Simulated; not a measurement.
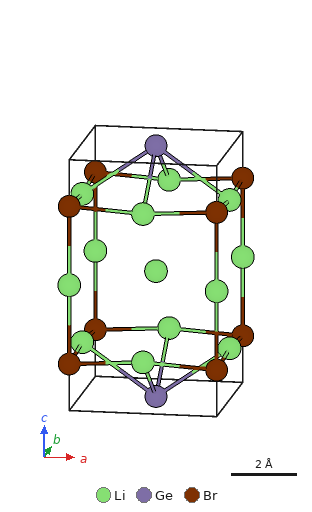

Starting structure of crystalline Li6GeBr2 (a generated structure, set up in P4/mmm) (coarse preliminary run). A ball-and-stick model of the cell of the calculation, seen slightly off an axis.

The calculation used an electronic-structure code, DFT PBE, scalar-relativistic, plane waves, PAW.

The input:
```yaml
crystal:
  lattice:
    - [4.61941059, 0.0, 0.0]
    - [0.0, 4.61941059, 0.0]
    - [0.0, 0.0, 7.95765368]
  atoms:
    - { symbol: Li, position: [0.5, 0.5, 0.5] }
    - { symbol: Li, position: [0.0, 0.5, 0.20423986] }
    - { symbol: Li, position: [0.5, 0.0, 0.20423986] }
    - { symbol: Li, position: [0.0, 0.5, 0.79576014] }
    - { symbol: Li, position: [0.5, 0.0, 0.79576014] }
    - { symbol: Li, position: [0.0, 0.0, 0.5] }
    - { symbol: Ge, position: [0.5, 0.5, 0.0] }
    - { symbol: Br, position: [0.0, 0.0, 0.18556898] }
    - { symbol: Br, position: [0.0, 0.0, 0.81443102] }
basis:
  ecutwfc: 420
kpoints:
  mp_grid: { grid: [4, 4, 2] }
hamiltonian:
  xc: pbe
scf:
  occupations: { method: gaussian, width: 0.1 }
  lower_state_search: "off"
output:
  forces: true
  stress: true
  eigenvalues: true
relax:
  adjacent_minimum: "off"
  f_tol: 0.04
  max_steps: 70
  cell: { stress_tol: 0.4 }
```

Launched with:
```bash
dft run input.yaml --threads 1 --pin off --max-ram 2048MiB --backend cpu --events-out ev --progress --plain --runs-dir out
```

Question: Predict the outcome.

Answer: The largest moves relative to the cell, 1.08 Å, are those of Br8 and Br9. Br9 goes along −c. Largest moves by element: Br 1.08 Å, Li 0.74 Å. Ge stays in place. The volume changes by +24.5 %, with a = b 4.619 → 4.313 Å (−6.6 %), c 7.958 → 11.363 Å (+42.8 %). Near-neighbour distances that change, for instance: Br8–Br9 2.953 → 6.370 Å, Li2–Br8 2.314 → 2.691 Å, Li2–Ge7 2.824 → 2.671 Å, Li6–Br8 2.502 → 2.496 Å. Bond angles that change, for instance: Li4–Br9–Li4 172.6° → 106.5°, Br9–Li4–Br9 172.6° → 106.5°, Li4–Br9–Li6 86.3° → 126.7°. The space group stays P4/mmm (No. 123). After 14 accepted moves (17 points after the start) the energy has fallen by 2.285 eV per cell of the calculation. Largest force component: 1.4 eV/Å at the start, 0.012 eV/Å at the end. The pressure goes from 5.88 to −0.12 GPa. The line search rejected the trial step at point 10 of the run, counted from 0. The SCF was repeated twice at an unchanged geometry on a basis and grid sized afresh for the cell, which shifted the energy by 0.175 eV per cell of the calculation at most.

Step by step:

```
step  E − E(0), meV/atom  largest force component, eV/Å  pressure, GPa  volume, Å³/atom                      note
   0                0.00                         1.3962           5.88           18.868                          
   1              -82.81                         0.3543           2.69           20.692                          
   2             -148.86                         0.3344           0.75           22.848                          
   3             -165.73                         0.1358           0.22           23.923                          
   4             -170.62                         0.0088           0.15           24.014                          
   5             -178.09                         0.0880           0.07           24.351                          
   6             -185.94                         0.0486          -0.03           24.583                          
   7             -196.44                         0.0591          -0.28           24.629                          
   8             -208.55                         0.1425          -0.54           24.369                          
   9             -217.70                         0.1579          -0.20           22.921                          
  10             -213.17                         0.2270          -0.30           22.644                  rejected
  11             -219.43                         0.0655           0.03           22.872                          
  12             -219.64                         0.0342           0.03           22.752                          
  13             -239.10                         0.0269           1.01           22.752  same geometry, new basis
  14             -247.43                         0.0081           0.50           23.130                          
  15             -252.89                         0.0518           0.18           23.240                          
  16             -253.78                         0.0119          -0.13           23.485                          
  17             -253.87                         0.0120          -0.12           23.485  same geometry, new basis
```

The structure at the end:

```xyz
9
Lattice="4.3129 0.0000 0.0000 0.0000 4.3129 0.0000 0.0000 0.0000 11.3629" Properties=species:S:1:pos:R:3 pbc="T T T"
Li    2.1564    2.1564    5.6815
Li    4.3129    2.1564    1.5761
Li    2.1564    4.3129    1.5761
Li    4.3129    2.1564    9.7869
Li    2.1564    4.3129    9.7869
Li    4.3129    4.3129    5.6815
Ge    2.1564    2.1564   11.3629
Br    4.3129    4.3129    3.1852
Br    4.3129    4.3129    8.1777
```

The end point in the same view:

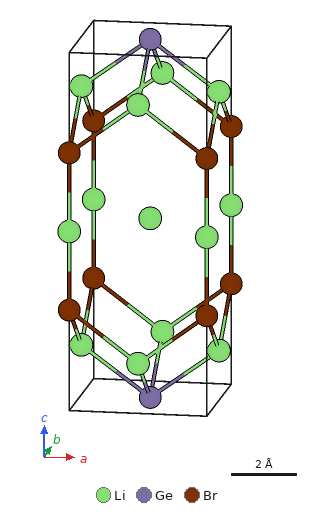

Limits of the set-up: the k-point mesh may be coarse for a cell with partly filled bands.

Run time: the PBE cell relaxation behind this (9 atoms in its input) took 1.8 min (wall time) on one thread of Intel Xeon Platinum 8259CL (Skylake/Cascade Lake), with a peak memory of 0.53 GiB. The host was shared, and the program was a development build.
